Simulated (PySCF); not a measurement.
# Run report: GaH₂F, excited-state calculation

- system: GaH₂F
- method: TDDFT BLYP/cc-pVTZ, vertical, gas phase, core orbitals frozen in the response (PySCF 2.14.0)

The geometry comes from this level: GFN2-xTB. It belongs to a series of runs on one base structure; here: BLYP/cc-pVTZ; 3 states.

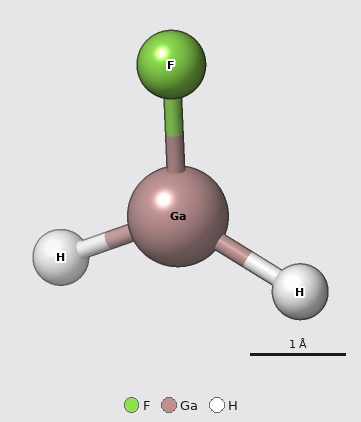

**Figure 1.** The structure (ball-and-stick view, seen at a tilt). Sticks mark near contacts. Bond lengths as drawn: F–Ga 1.73 Å and Ga–H 1.54 Å.

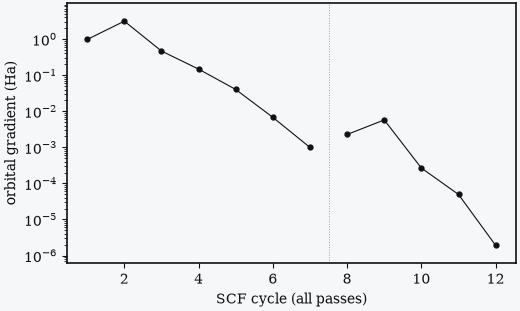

**Figure 2.** Convergence of the self-consistent field: orbital gradient against the SCF cycle. The dotted line marks the change from a coarse to the final integration grid. The first 7 cycles use a coarse grid, the final grid takes over at cycle 8, and the field converges after 12 cycles in all.

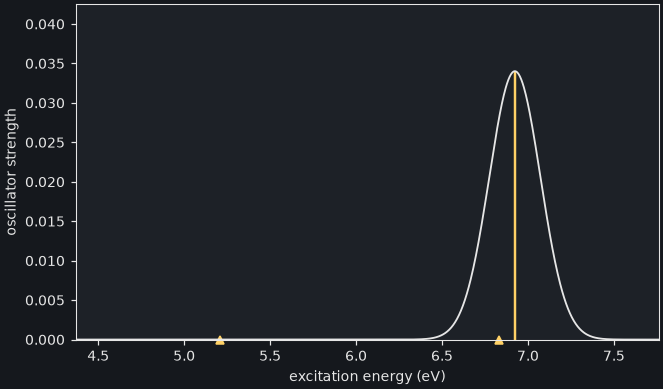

**Figure 3.** Computed excitations as sticks (degenerate states added up, dark ones marked on the axis), with a Gaussian envelope of 0.35 eV full width at half maximum, scaled to the tallest. Of the 3 states the lowest lies at 5.21 eV (f = 0.000); the strongest line is at 6.92 eV, or 179 nm (f = 0.034).

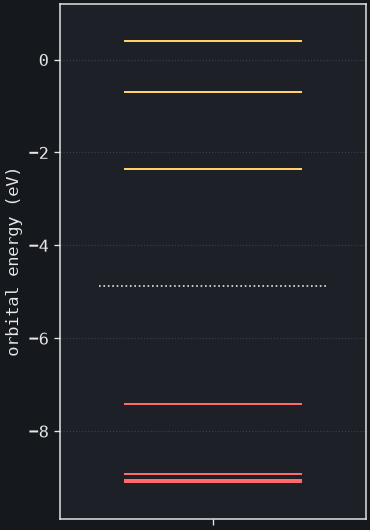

**Figure 4.** Orbital energies near the frontier; the dotted line parts filled from empty levels, and levels within 0.02 eV of each other stand side by side. Highest filled −7.42 eV, lowest empty −2.35 eV, 5.07 eV apart.

The input that produced these results follows, with the program's output.

The input:
```
{"job": {"kind": "uv", "xc": "BLYP", "basis": "cc-pVTZ", "nstates": 3, "ntriplets": 2, "tda": false}, "charge": 0, "multiplicity": 1}
F     -1.122718    -1.180713    -0.002990
Ga     0.071534     0.073694    -0.005654
H      1.538050    -0.403725    -0.000854
H     -0.476632     1.515517    -0.013355
```

The first line tells a small driver script what to run in PySCF; the rest is the geometry in Å.

Launched with:
```bash
OMP_NUM_THREADS=1 python <driver script> task.json out
```

Output:
```
coarse grid: 17664 points
cycle   1  E = -2025.9197477565  dE = -3.984e-01  |g| = 9.750e-01  |ddm| = 9.616e+00
cycle   2  E = -2024.2517089564  dE =  1.668e+00  |g| = 3.133e+00  |ddm| = 1.982e+01
cycle   3  E = -2026.0202502571  dE = -1.769e+00  |g| = 4.662e-01  |ddm| = 1.677e+01
cycle   4  E = -2026.0538960540  dE = -3.365e-02  |g| = 1.470e-01  |ddm| = 2.867e+00
cycle   5  E = -2026.0560798720  dE = -2.184e-03  |g| = 4.010e-02  |ddm| = 7.238e-01
cycle   6  E = -2026.0564332363  dE = -3.534e-04  |g| = 6.770e-03  |ddm| = 2.200e-01
cycle   7  E = -2026.0564411058  dE = -7.869e-06  |g| = 9.904e-04  |ddm| = 1.924e-02
final grid: 35640 points
cycle   8  E = -2026.0561899211  dE =  3.548e-07  |g| = 2.268e-03  |ddm| = 1.136e-02
cycle   9  E = -2026.0561856610  dE =  4.260e-06  |g| = 5.739e-03  |ddm| = 2.009e-02
cycle  10  E = -2026.0561907587  dE = -5.098e-06  |g| = 2.660e-04  |ddm| = 1.452e-02
cycle  11  E = -2026.0561907714  dE = -1.267e-08  |g| = 4.942e-05  |ddm| = 2.136e-03
cycle  12  E = -2026.0561907717  dE = -3.693e-10  |g| = 1.912e-06  |ddm| = 2.394e-04
converged SCF energy = -2026.0561907717

Static polarisability (au): isotropic 27.522, principal 21.857 28.526 32.181

Singlet excitations
state   eV       nm        f      main configurations
  1   5.2062    238.1   0.00000   H->L 1.00
  2   6.8338    181.4   0.00000   H-3->L 1.00
  3   6.9240    179.1   0.03402   H-2->L 0.98

Triplet excitations (Tamm-Dancoff, eV): 4.8492 6.2089
```

Summary:

| quantity | value |
| --- | --- |
| outcome | converged |
| total energy | −2026.056191 hartree |
| HOMO | −7.42 eV |
| LUMO | −2.35 eV |
| dipole moment | 1.80 D |
| mean polarisability | 27.52 a.u. |
| lowest singlet excitation | 5.21 eV |
| hardware | 1 CPU thread, shared host |
| wall time | 14 s |
| peak memory | 0.38 GiB |

Settings chosen away from the usual ones: BLYP/cc-pVTZ; 3 states. Spin–orbit coupling is left out, which matters for the heavy atoms.

Hardware used: one thread of Intel Xeon at 2.5 GHz. The machine was shared with other jobs.
